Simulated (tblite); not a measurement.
## Geometry relaxation, with input and output: C6H12O

- system: C6H12O, SMILES C=COCCCC
- method: GFN2-xTB geometry optimisation, gas phase (tblite 0.8.0)

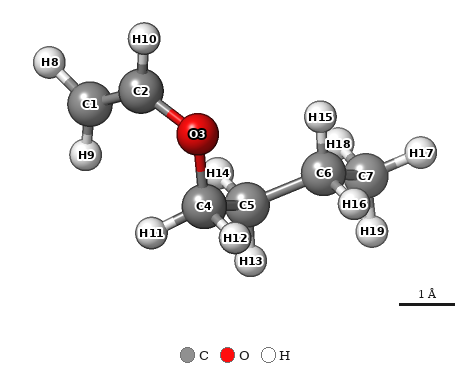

The input geometry (ball-and-stick view, seen at a tilt; atoms are numbered from 1 in the order of the input). Bond lengths as drawn: C–C 1.32 to 1.53 Å, C–H 1.08 to 1.10 Å and C–O 1.37 to 1.44 Å.

Input file:
```
{"job": {"xc": "GFN2-xTB", "basis": "xTB", "kind": "relax"}, "charge": 0, "multiplicity": 1}
C     -2.914000     0.061600    -0.109700
C     -2.240100    -1.073000    -0.007900
O     -1.017400    -1.423400    -0.525600
C     -0.328100    -0.467100    -1.348200
C      0.495700     0.500900    -0.492700
C      1.527400    -0.212900     0.368500
C      2.371500     0.781900     1.159600
H     -3.876900     0.170500     0.391400
H     -2.566800     0.915000    -0.672700
H     -2.619500    -1.915300     0.584100
H     -1.008500     0.048500    -2.024000
H      0.347400    -1.056400    -1.975900
H      0.997500     1.207400    -1.161800
H     -0.159200     1.088600     0.145600
H      1.030600    -0.885300     1.071400
H      2.190700    -0.817400    -0.246800
H      3.105800     0.251400     1.781300
H      1.741500     1.375200     1.827800
H      2.912600     1.459000     0.501700
```

The first line tells a small driver script what to run in tblite; the rest is the geometry in Å.

Machine: 1 CPU thread, shared host.

Launch command:
```bash
OMP_NUM_THREADS=1 python <driver script> task.json out
```

Output:
```
step      E/eV     max force
  0    -625.87372    0.920
  1    -625.89977    0.607
  2    -625.90997    0.264
  3    -625.91504    0.193
  4    -625.91902    0.162
  5    -625.92115    0.168
  6    -625.92261    0.089
  7    -625.92313    0.052
  8    -625.92350    0.056
  9    -625.92375    0.049
 10    -625.92392    0.030
 11    -625.92392    0.030
 12    -625.92398    0.023
 13    -625.92410    0.030
 14    -625.92416    0.034
 15    -625.92426    0.033
 16    -625.92439    0.027
 17    -625.92454    0.031
 18    -625.92472    0.032
 19    -625.92491    0.041
 20    -625.92509    0.048
 21    -625.92526    0.042
 22    -625.92542    0.036
 23    -625.92557    0.040
 24    -625.92568    0.031
 25    -625.92577    0.025
 26    -625.92584    0.020
 27    -625.92593    0.029
 28    -625.92603    0.037
 29    -625.92613    0.030
 30    -625.92620    0.017
 31    -625.92625    0.017
 32    -625.92631    0.027
 33    -625.92637    0.030
 34    -625.92644    0.024
 35    -625.92652    0.022
 36    -625.92662    0.026
 37    -625.92674    0.032
 38    -625.92687    0.032
 39    -625.92699    0.027
 40    -625.92709    0.025
 41    -625.92718    0.029
 42    -625.92727    0.030
 43    -625.92733    0.019
 44    -625.92737    0.013
 45    -625.92740    0.015
 46    -625.92744    0.019
 47    -625.92748    0.018
 48    -625.92754    0.021
 49    -625.92759    0.021
 50    -625.92764    0.014
 51    -625.92767    0.012
 52    -625.92769    0.010
 53    -625.92772    0.013
 54    -625.92775    0.012
 55    -625.92777    0.013
 56    -625.92779    0.012
 57    -625.92781    0.009
 58    -625.92783    0.010
 59    -625.92786    0.013
 60    -625.92790    0.015
 61    -625.92795    0.016
 62    -625.92800    0.016
 63    -625.92805    0.015
 64    -625.92810    0.018
 65    -625.92815    0.019
 66    -625.92820    0.018
 67    -625.92825    0.017
 68    -625.92829    0.013
 69    -625.92832    0.012
 70    -625.92835    0.013
 71    -625.92838    0.016
 72    -625.92840    0.011
 73    -625.92842    0.009
 74    -625.92843    0.008
 75    -625.92844    0.011
 76    -625.92846    0.013
 77    -625.92848    0.009
 78    -625.92850    0.010
 79    -625.92851    0.009
 80    -625.92852    0.011
 81    -625.92853    0.008
 82    -625.92854    0.007
 83    -625.92854    0.005
 84    -625.92855    0.006
 85    -625.92856    0.007
 86    -625.92857    0.004
 87    -625.92857    0.004
```

Trajectory as extended XYZ (Å, eV, eV/Å), 6 of the 12 frames kept, from step=0 to step=87:
```
19
Properties=species:S:1:pos:R:3:forces:R:3 step=0 energy=-625.87372
C    -2.9140    0.0616   -0.1097   -0.3010   0.1010   0.1310
C    -2.2401   -1.0730   -0.0079    0.5400  -0.4380   0.1180
O    -1.0174   -1.4234   -0.5256   -0.5820   0.6300  -0.3320
C    -0.3281   -0.4671   -1.3482    0.1090  -0.5110   0.5510
C     0.4957    0.5009   -0.4927   -0.0200   0.1790  -0.3310
C     1.5274   -0.2129    0.3685    0.1730   0.0630   0.2740
C     2.3715    0.7819    1.1596    0.1170  -0.0780   0.3850
H    -3.8769    0.1705    0.3914    0.4840  -0.0880  -0.2940
H    -2.5668    0.9150   -0.6727   -0.0580  -0.1190   0.0940
H    -2.6195   -1.9153    0.5841    0.1610   0.3460  -0.2800
H    -1.0085    0.0485   -2.0240   -0.2370   0.1450   0.0990
H     0.3474   -1.0564   -1.9759    0.0210  -0.1390   0.1180
H     0.9975    1.2074   -1.1618    0.0270  -0.0850  -0.0240
H    -0.1592    1.0886    0.1456   -0.1720  -0.0180   0.1240
H     1.0306   -0.8853    1.0714   -0.0810   0.0150  -0.0900
H     2.1907   -0.8174   -0.2468   -0.0060  -0.0610  -0.1800
H     3.1058    0.2514    1.7813   -0.2100   0.1440  -0.2070
H     1.7415    1.3752    1.8278    0.0880  -0.0570  -0.1360
H     2.9126    1.4590    0.5017   -0.0530  -0.0280  -0.0210
19
Properties=species:S:1:pos:R:3:forces:R:3 step=15 energy=-625.92426
C    -2.9014    0.0645   -0.1096    0.0170   0.0010   0.0100
C    -2.2203   -1.0659   -0.0055   -0.0100   0.0070  -0.0110
O    -1.0337   -1.4186   -0.5483    0.0130  -0.0130   0.0140
C    -0.3245   -0.4784   -1.3311   -0.0130  -0.0180  -0.0080
C     0.4929    0.5063   -0.4919   -0.0140  -0.0050  -0.0100
C     1.5298   -0.2072    0.3729   -0.0030   0.0060  -0.0010
C     2.3722    0.7806    1.1697    0.0010   0.0000   0.0030
H    -3.8528    0.1593    0.3779   -0.0050   0.0010   0.0070
H    -2.5632    0.9188   -0.6663    0.0230   0.0220  -0.0100
H    -2.6046   -1.8999    0.5681    0.0020  -0.0090   0.0050
H    -1.0126    0.0607   -1.9928   -0.0090   0.0070  -0.0070
H     0.3469   -1.0824   -1.9488    0.0180  -0.0050   0.0090
H     0.9918    1.1989   -1.1733   -0.0060   0.0070   0.0070
H    -0.1779    1.0814    0.1492   -0.0030  -0.0030   0.0020
H     1.0160   -0.8869    1.0550    0.0000  -0.0020  -0.0070
H     2.1802   -0.8088   -0.2664   -0.0020   0.0090  -0.0050
H     3.1028    0.2546    1.7795   -0.0050   0.0000   0.0020
H     1.7435    1.3784    1.8264    0.0010  -0.0050  -0.0030
H     2.9053    1.4537    0.5010   -0.0050  -0.0010   0.0040
19
Properties=species:S:1:pos:R:3:forces:R:3 step=31 energy=-625.92625
C    -2.8721    0.0787   -0.1007    0.0040   0.0030   0.0080
C    -2.2140   -1.0657   -0.0022    0.0020   0.0030  -0.0070
O    -1.0311   -1.4306   -0.5454    0.0030  -0.0100  -0.0120
C    -0.3230   -0.4936   -1.3331    0.0000   0.0010   0.0030
C     0.4750    0.5065   -0.4934    0.0080  -0.0020   0.0020
C     1.5243   -0.2005    0.3610    0.0090  -0.0070   0.0060
C     2.3603    0.7816    1.1709   -0.0020   0.0030   0.0030
H    -3.8241    0.1912    0.3814   -0.0080  -0.0040   0.0150
H    -2.5115    0.9294   -0.6495    0.0020   0.0090  -0.0100
H    -2.6108   -1.8986    0.5647   -0.0090   0.0070   0.0010
H    -1.0102    0.0298   -2.0089   -0.0030   0.0010  -0.0010
H     0.3631   -1.0983   -1.9343   -0.0020   0.0050   0.0050
H     0.9588    1.2153   -1.1685    0.0010  -0.0030  -0.0090
H    -0.2030    1.0631    0.1561   -0.0060  -0.0060  -0.0070
H     1.0186   -0.8948    1.0341    0.0030  -0.0100   0.0050
H     2.1787   -0.7867   -0.2879    0.0120   0.0010  -0.0060
H     3.0869    0.2487    1.7798   -0.0050   0.0110   0.0010
H     1.7269    1.3722    1.8292    0.0000  -0.0020   0.0050
H     2.8976    1.4616    0.5128   -0.0080  -0.0010  -0.0020
19
Properties=species:S:1:pos:R:3:forces:R:3 step=55 energy=-625.92777
C    -2.8486    0.1037   -0.0837   -0.0010  -0.0030   0.0010
C    -2.2131   -1.0550   -0.0024   -0.0010   0.0000  -0.0060
O    -1.0451   -1.4431   -0.5622   -0.0020   0.0050  -0.0010
C    -0.3213   -0.5126   -1.3435   -0.0010  -0.0040   0.0070
C     0.4738    0.4848   -0.4980   -0.0010  -0.0010  -0.0050
C     1.5366   -0.2103    0.3499    0.0000   0.0060  -0.0020
C     2.3345    0.7897    1.1770   -0.0030  -0.0030   0.0040
H    -3.7906    0.2297    0.4156    0.0020   0.0020   0.0010
H    -2.4823    0.9513   -0.6344    0.0010  -0.0060  -0.0020
H    -2.6226   -1.8817    0.5649    0.0040   0.0050  -0.0010
H    -0.9985    0.0159   -2.0263    0.0020  -0.0070   0.0080
H     0.3660   -1.1233   -1.9368   -0.0050   0.0030   0.0000
H     0.9466    1.2050   -1.1691   -0.0020  -0.0040  -0.0040
H    -0.2097    1.0273    0.1578    0.0080   0.0030  -0.0020
H     1.0485   -0.9298    1.0100    0.0030   0.0040  -0.0050
H     2.2138   -0.7654   -0.3035   -0.0030   0.0030  -0.0010
H     3.0753    0.2776    1.7864   -0.0010   0.0010  -0.0040
H     1.6761    1.3510    1.8366    0.0050  -0.0010   0.0020
H     2.8509    1.4944    0.5279   -0.0060  -0.0030   0.0110
19
Properties=species:S:1:pos:R:3:forces:R:3 step=71 energy=-625.92838
C    -2.8376    0.1141   -0.0789   -0.0040  -0.0020  -0.0010
C    -2.2101   -1.0485    0.0095    0.0000   0.0030   0.0020
O    -1.0441   -1.4451   -0.5490   -0.0080   0.0130  -0.0040
C    -0.3243   -0.5223   -1.3429    0.0000  -0.0070  -0.0010
C     0.4802    0.4806   -0.5131   -0.0040   0.0000  -0.0070
C     1.5457   -0.2100    0.3344    0.0000   0.0010   0.0010
C     2.3150    0.7882    1.1894    0.0060   0.0030   0.0050
H    -3.7777    0.2520    0.4209    0.0020  -0.0030  -0.0030
H    -2.4650    0.9538   -0.6374   -0.0060  -0.0020   0.0050
H    -2.6236   -1.8692    0.5824    0.0050   0.0060   0.0030
H    -1.0067    0.0015   -2.0240    0.0060  -0.0030   0.0030
H     0.3564   -1.1384   -1.9377    0.0050  -0.0050  -0.0010
H     0.9512    1.1912   -1.1955   -0.0020   0.0050  -0.0020
H    -0.1952    1.0336    0.1421   -0.0020  -0.0020  -0.0010
H     1.0634   -0.9491    0.9762   -0.0060  -0.0050   0.0020
H     2.2396   -0.7416   -0.3206    0.0020   0.0000  -0.0060
H     3.0715    0.2809    1.7828    0.0020  -0.0050   0.0030
H     1.6421    1.3109    1.8658   -0.0020   0.0000   0.0030
H     2.8094    1.5266    0.5616    0.0040   0.0040  -0.0030
19
Properties=species:S:1:pos:R:3:forces:R:3 step=87 energy=-625.92857
C    -2.8399    0.1170   -0.0781   -0.0010  -0.0020  -0.0020
C    -2.2082   -1.0429    0.0144   -0.0010  -0.0010   0.0000
O    -1.0440   -1.4421   -0.5453    0.0000   0.0000   0.0000
C    -0.3226   -0.5252   -1.3444    0.0000  -0.0010   0.0000
C     0.4818    0.4814   -0.5189   -0.0010   0.0010   0.0000
C     1.5482   -0.2081    0.3290    0.0000  -0.0010  -0.0020
C     2.3117    0.7862    1.1941   -0.0010  -0.0010  -0.0010
H    -3.7791    0.2525    0.4240    0.0020   0.0030  -0.0010
H    -2.4728    0.9558   -0.6413   -0.0010  -0.0020  -0.0010
H    -2.6178   -1.8608    0.5940    0.0010   0.0000   0.0030
H    -1.0033   -0.0052   -2.0298    0.0000   0.0020   0.0030
H     0.3582   -1.1464   -1.9339    0.0020  -0.0010  -0.0010
H     0.9504    1.1915   -1.2034    0.0020   0.0020   0.0020
H    -0.1939    1.0342    0.1360   -0.0030   0.0010   0.0010
H     1.0659   -0.9533    0.9643    0.0000  -0.0010   0.0000
H     2.2463   -0.7328   -0.3271    0.0010  -0.0010  -0.0040
H     3.0704    0.2755    1.7823   -0.0020   0.0030   0.0020
H     1.6357    1.2981    1.8757    0.0020   0.0000   0.0000
H     2.8031    1.5336    0.5743   -0.0010  -0.0020   0.0010
```

Results in brief:

- outcome: converged
- total energy: −625.9286 eV
- peak memory: 0.19 GiB

Time and hardware: the GFN2-xTB geometry optimisation behind this (19 atoms in its input) took 0.45 s of wall time on one thread of Arm Neoverse V1. The machine was shared with other jobs.
